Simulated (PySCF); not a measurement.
## Run report: C$_{2}$H$_{11}$AlO$_{4}$Si$_{3}$, geometry relaxation

- system: C$_{2}$H$_{11}$AlO$_{4}$Si$_{3}$
- method: PBE0-D3(BJ)/def2-SVP geometry optimisation, gas phase (PySCF 2.14.0)

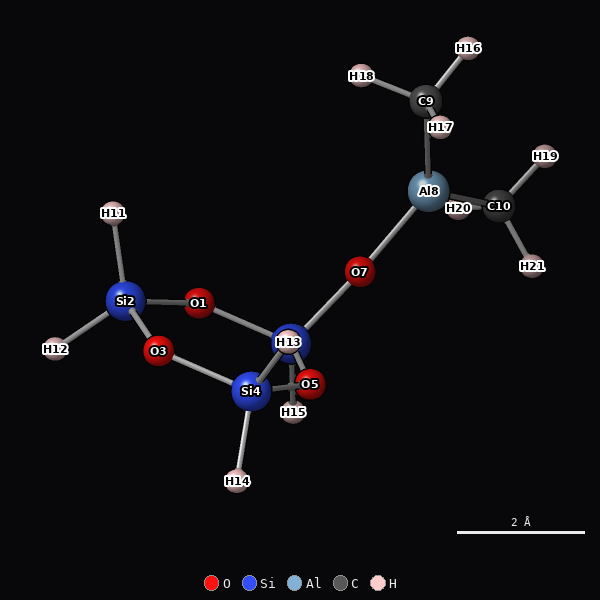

Figure 1. The starting structure (ball-and-stick view, seen at a tilt; atoms are numbered from 1 in the order of the input). Sticks mark near contacts. Bond lengths as drawn: Al–C 1.98 to 2.01 Å, Al–O 1.69 Å, C–H 1.08 to 1.11 Å, H–Si 1.45 to 1.48 Å and O–Si 1.59 to 1.65 Å.

### Key numbers

```tsv
quantity	value
outcome	converged
total energy	−1493.508684 hartree
dipole moment	1.44 D
point group	C1
hardware	1 CPU thread, shared host
wall time	28 min
peak memory	1.3 GiB
```

### Input file
```
{"job": {"xc": "PBE0", "basis": "def2-SVP", "d3": "d3bj", "grid": 2, "kind": "geom", "shake": 0.01}, "charge": 0, "multiplicity": 1}
O     -0.217352     0.145119    -2.143826
Si    -1.651010     0.653767    -2.786740
O     -2.877499    -0.229386    -2.169165
Si    -2.807715    -1.365764    -1.006530
O     -1.315970    -1.655352    -0.553499
Si     0.076225    -0.991973    -1.066748
O      0.872805    -0.360276     0.182696
Al     1.595475     0.410314     1.506735
C      0.452886     1.797572     2.416483
C      3.411796    -0.281650     1.889652
H     -1.865767     2.033458    -2.358237
H     -1.591177     0.350004    -4.198487
H     -3.576358    -0.816848     0.138434
H     -3.344612    -2.588090    -1.615227
H      0.841088    -2.044556    -1.726967
H      0.948552     2.317123     3.232765
H     -0.466389     1.362379     2.786287
H      0.135462     2.561916     1.681838
H      3.884236     0.171395     2.752073
H      4.048628    -0.103236     1.027421
H      3.384445    -1.360589     2.034520
```

The first line tells a small driver script what to run in PySCF; the rest is the geometry in Å.

Command:
```bash
OMP_NUM_THREADS=1 python <driver script> task.json out
```

### The program's output
```
step   0  E = -1493.48823493  max force = 0.056146
step   1  E = -1493.50605061  max force = 0.007705
step   2  E = -1493.50695934  max force = 0.003035
step   3  E = -1493.50712701  max force = 0.001453
step   4  E = -1493.50717602  max force = 0.000849
step   5  E = -1493.50723569  max force = 0.001212
step   6  E = -1493.50729009  max force = 0.001657
step   7  E = -1493.50734472  max force = 0.001718
step   8  E = -1493.50739931  max force = 0.002635
step   9  E = -1493.50755513  max force = 0.002309
step  10  E = -1493.50806535  max force = 0.003479
step  11  E = -1493.50780568  max force = 0.003867
step  12  E = -1493.50813908  max force = 0.001100
step  13  E = -1493.50828012  max force = 0.001606
step  14  E = -1493.50836954  max force = 0.001069
step  15  E = -1493.50840863  max force = 0.001269
step  16  E = -1493.50844328  max force = 0.000734
step  17  E = -1493.50851803  max force = 0.001635
step  18  E = -1493.50855896  max force = 0.001732
step  19  E = -1493.50862252  max force = 0.001004
step  20  E = -1493.50864689  max force = 0.000491
step  21  E = -1493.50866196  max force = 0.000519
step  22  E = -1493.50866958  max force = 0.000586
step  23  E = -1493.50867940  max force = 0.000463
step  24  E = -1493.50868441  max force = 0.000277
optimisation converged
```

### Trajectory as extended XYZ (Å, eV, eV/Å), 5 of the 25 frames kept, from step=0 to step=24
```
21
Properties=species:S:1:pos:R:3:forces:R:3 step=0 energy=-40639.88488
O    -0.2173    0.1451   -2.1438   -0.4733   1.3908  -1.2165
Si   -1.6510    0.6538   -2.7867    0.2521   0.4161  -0.1277
O    -2.8775   -0.2294   -2.1692   -0.2671   0.3755  -0.4281
Si   -2.8077   -1.3658   -1.0065   -2.8872  -0.4097   0.3198
O    -1.3160   -1.6554   -0.5535    1.3064  -0.5744   0.9047
Si    0.0762   -0.9920   -1.0668    1.9980  -1.1934   1.0856
O     0.8728   -0.3603    0.1827   -0.0915  -0.1036  -0.0947
Al    1.5955    0.4103    1.5067    0.0842   0.4334   0.7971
C     0.4529    1.7976    2.4165    0.8474  -0.2659  -1.0403
C     3.4118   -0.2817    1.8897   -0.9372   0.4596  -0.0846
H    -1.8658    2.0335   -2.3582   -0.0107   0.5880  -0.1752
H    -1.5912    0.3500   -4.1985   -0.0001   0.2253  -0.8896
H    -3.5764   -0.8168    0.1384   -0.1328  -0.2095   0.1404
H    -3.3446   -2.5881   -1.6152   -0.3341  -0.3919   0.0730
H     0.8411   -2.0446   -1.7270    0.3152  -0.3375  -0.0972
H     0.9486    2.3171    3.2328    0.2115   0.1832   0.3887
H    -0.4664    1.3624    2.7863   -0.5489  -0.4019   0.3098
H     0.1355    2.5619    1.6818    0.1165  -0.0721   0.0000
H     3.8842    0.1714    2.7521    0.2949   0.2358   0.5225
H     4.0486   -0.1032    1.0274    0.3318   0.1078  -0.4704
H     3.3845   -1.3606    2.0345   -0.0750  -0.4555   0.0827
21
Properties=species:S:1:pos:R:3:forces:R:3 step=6 energy=-40640.40339
O    -0.2328    0.0878   -2.2494    0.0780  -0.0633   0.0449
Si   -1.6552    0.7177   -2.8170   -0.0635   0.0228  -0.0146
O    -2.8981   -0.1225   -2.0988   -0.0228   0.0483  -0.0159
Si   -2.9093   -1.3432   -0.9721    0.0363  -0.0233   0.0288
O    -1.3298   -1.7171   -0.6248   -0.0442  -0.0282   0.0061
Si    0.1243   -1.0981   -1.1356   -0.0160   0.0852  -0.0674
O     0.9365   -0.4664    0.1128    0.0432  -0.0166   0.0194
Al    1.6126    0.3365    1.4714   -0.0208   0.0361  -0.0019
C     0.5012    1.6860    2.3333    0.0057  -0.0238   0.0163
C     3.4131   -0.1835    2.0006   -0.0059  -0.0154   0.0156
H    -1.7521    2.1553   -2.4495    0.0021  -0.0005   0.0157
H    -1.7337    0.5448   -4.2906    0.0096  -0.0138  -0.0087
H    -3.5922   -0.8762    0.2634   -0.0023   0.0068  -0.0033
H    -3.5924   -2.5340   -1.5406   -0.0003  -0.0054  -0.0027
H     0.9082   -2.1612   -1.7954    0.0050  -0.0126   0.0058
H     1.0112    2.1934    3.1671   -0.0004   0.0058  -0.0029
H    -0.4213    1.2318    2.7342   -0.0020  -0.0052  -0.0043
H     0.1783    2.4568    1.6135    0.0051  -0.0007  -0.0112
H     3.7649    0.3569    2.8933    0.0042   0.0024  -0.0006
H     4.1356    0.0041    1.1885   -0.0020   0.0047  -0.0126
H     3.4687   -1.2635    2.2189   -0.0089  -0.0032  -0.0063
21
Properties=species:S:1:pos:R:3:forces:R:3 step=12 energy=-40640.42650
O    -0.1230   -0.0270   -2.3720   -0.0455   0.0149   0.0064
Si   -1.4590    0.9521   -2.4936    0.0381   0.0139  -0.0227
O    -2.6505    0.3093   -1.5281    0.0054  -0.0484   0.0102
Si   -2.7152   -1.0977   -0.6404   -0.0162   0.0263  -0.0092
O    -1.2290   -1.8277   -0.7433    0.0528   0.0447  -0.0284
Si    0.2290   -1.2914   -1.3493   -0.0447  -0.0209   0.0566
O     1.1830   -0.7821   -0.1379    0.0331  -0.0478  -0.0012
Al    1.5560    0.1459    1.2629   -0.0203   0.0131  -0.0185
C     0.1778    1.3930    1.8492   -0.0127   0.0081  -0.0118
C     3.2969   -0.1603    2.0741    0.0004  -0.0081  -0.0002
H    -1.1285    2.3191   -2.0082   -0.0041  -0.0047   0.0063
H    -1.9165    0.9829   -3.9072   -0.0011   0.0004   0.0070
H    -3.0199   -0.7581    0.7752    0.0081   0.0012   0.0068
H    -3.7505   -2.0005   -1.2069    0.0053  -0.0037   0.0009
H     0.8680   -2.3822   -2.1077    0.0068   0.0114  -0.0109
H     0.4763    2.0085    2.7118    0.0019   0.0007   0.0039
H    -0.7437    0.8526    2.1275   -0.0043  -0.0057   0.0027
H    -0.1032    2.0767    1.0292   -0.0007  -0.0003   0.0019
H     3.4630    0.4431    2.9801   -0.0001   0.0009  -0.0009
H     4.1065    0.0714    1.3612   -0.0036   0.0009   0.0013
H     3.4203   -1.2222    2.3468    0.0016   0.0031  -0.0002
21
Properties=species:S:1:pos:R:3:forces:R:3 step=18 energy=-40640.43792
O    -0.0755    0.0090   -2.3049    0.0512  -0.0078   0.0304
Si   -1.3548    1.0627   -2.3140   -0.0489  -0.0257   0.0252
O    -2.5381    0.4144   -1.3395   -0.0098   0.0651  -0.0261
Si   -2.6459   -1.0375   -0.5395    0.0320  -0.0509   0.0090
O    -1.1978   -1.8259   -0.7375   -0.0669  -0.0131   0.0412
Si    0.2549   -1.3426   -1.3858    0.0347   0.0472  -0.0891
O     1.3052   -0.9742   -0.2003    0.0097  -0.0036  -0.0032
Al    1.5356    0.0545    1.1660   -0.0058  -0.0052   0.0082
C     0.0613    1.2561    1.6033    0.0128   0.0027   0.0227
C     3.2309   -0.1269    2.1003   -0.0045   0.0124  -0.0054
H    -0.9385    2.3767   -1.7552    0.0053   0.0046  -0.0042
H    -1.8692    1.2101   -3.6995    0.0010   0.0017  -0.0077
H    -2.8864   -0.7801    0.9055   -0.0041   0.0010  -0.0029
H    -3.7369   -1.8584   -1.1252   -0.0044   0.0030   0.0004
H     0.7938   -2.4007   -2.2586   -0.0057  -0.0191   0.0116
H     0.3010    1.9402    2.4327   -0.0054   0.0019  -0.0029
H    -0.8361    0.6848    1.8986    0.0025  -0.0057  -0.0030
H    -0.2356    1.8734    0.7385    0.0020  -0.0046  -0.0081
H     3.3154    0.5292    2.9803   -0.0013   0.0007   0.0024
H     4.0701    0.1072    1.4234    0.0062  -0.0008   0.0013
H     3.3845   -1.1666    2.4350   -0.0005  -0.0038   0.0001
21
Properties=species:S:1:pos:R:3:forces:R:3 step=24 energy=-40640.44134
O    -0.0654    0.0702   -2.2401   -0.0018  -0.0036  -0.0099
Si   -1.3793    1.0767   -2.3523    0.0090   0.0057   0.0011
O    -2.5937    0.4273   -1.4207   -0.0142  -0.0031   0.0056
Si   -2.6820   -0.9814   -0.5409   -0.0070   0.0078  -0.0027
O    -1.2161   -1.7468   -0.6706    0.0099  -0.0009   0.0049
Si    0.2363   -1.3107   -1.3593   -0.0052  -0.0044   0.0002
O     1.3392   -1.0069   -0.2032    0.0039   0.0022   0.0036
Al    1.5759    0.0132    1.1712    0.0020   0.0023  -0.0007
C     0.0760    1.1676    1.6465   -0.0071  -0.0076  -0.0110
C     3.2907   -0.1197    2.0780   -0.0047  -0.0003   0.0130
H    -1.0236    2.4205   -1.8227   -0.0008  -0.0003   0.0036
H    -1.8256    1.1614   -3.7669   -0.0002  -0.0004  -0.0006
H    -2.9537   -0.6517    0.8835    0.0014   0.0002   0.0003
H    -3.7487   -1.8518   -1.0996    0.0007  -0.0005  -0.0009
H     0.7012   -2.3840   -2.2570    0.0018   0.0005  -0.0012
H     0.3070    1.8777    2.4557    0.0075   0.0010   0.0005
H    -0.7865    0.5621    1.9760    0.0028   0.0004   0.0032
H    -0.2715    1.7528    0.7777   -0.0017   0.0024   0.0031
H     3.3548    0.5320    2.9634    0.0050  -0.0014  -0.0017
H     4.1172    0.1520    1.3998   -0.0012   0.0010  -0.0061
H     3.4856   -1.1550    2.4049    0.0001  -0.0010  -0.0042
```

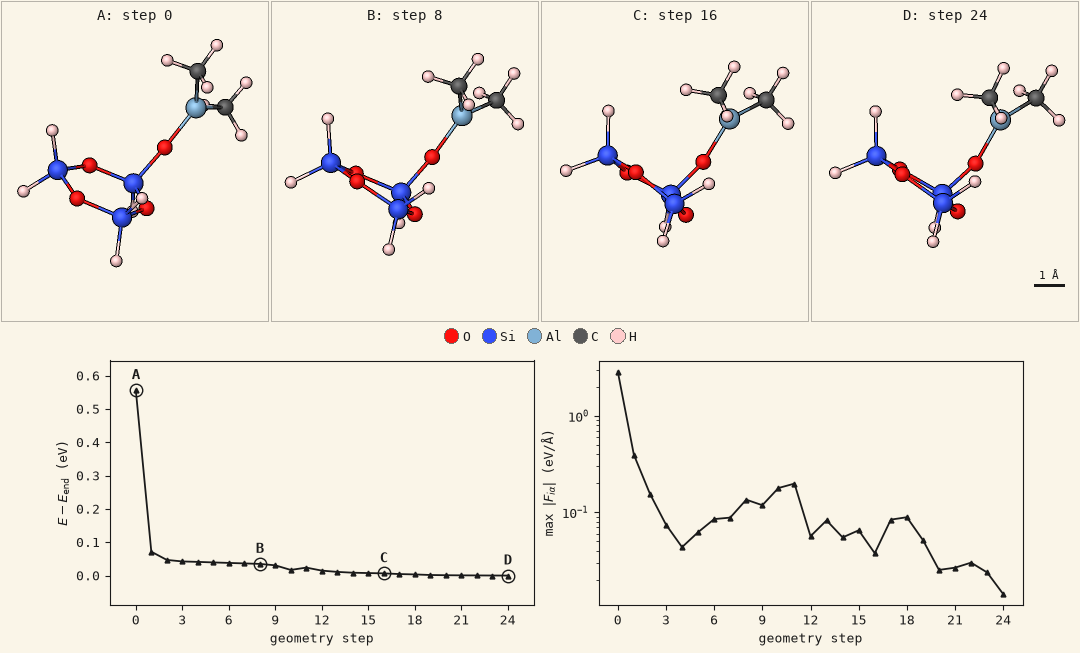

Figure 2. Frames of the relaxation (ball-and-stick view, seen at a tilt) above the curves, on which the letters mark them (steps are counted from 0).

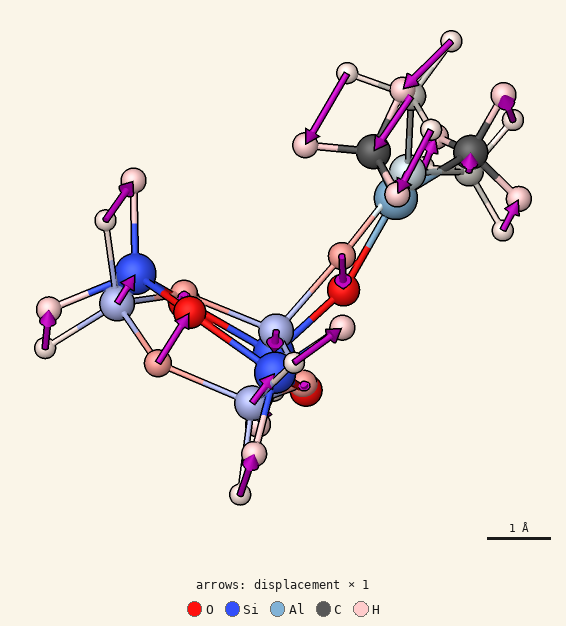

Figure 3. Start (faint) and end (solid) with the displacements as pink arrows, at true length (ball-and-stick view, seen at a tilt). The two geometries are laid on each other by the best rigid fit. The largest move after the best rigid fit is that of H18, 1.33 Å. By element the largest moves are H 1.33 Å, C 1.07 Å, O 0.96 Å, Si 0.61 Å, Al 0.47 Å. Distances before and after: Si4–O5 1.586 → 1.659 Å, O1–Si6 1.594 → 1.665 Å, Al8–C9 2.014 → 1.951 Å, Si2–H12 1.445 → 1.486 Å. Among the angles that change: Si6–O7–Al8 174.7° → 140.2°, H11–Si2–H12 119.4° → 111.1°, C9–Al8–C10 132.3° → 127.2°. The energy falls by 0.556 eV in 24 geometry steps. Largest force component: 2.9 eV/Å at the start, 0.014 eV/Å at the end. (Atoms are counted from 1 in the order of the input.)

Hardware: one thread of Arm Neoverse N1. The machine was shared with other jobs.
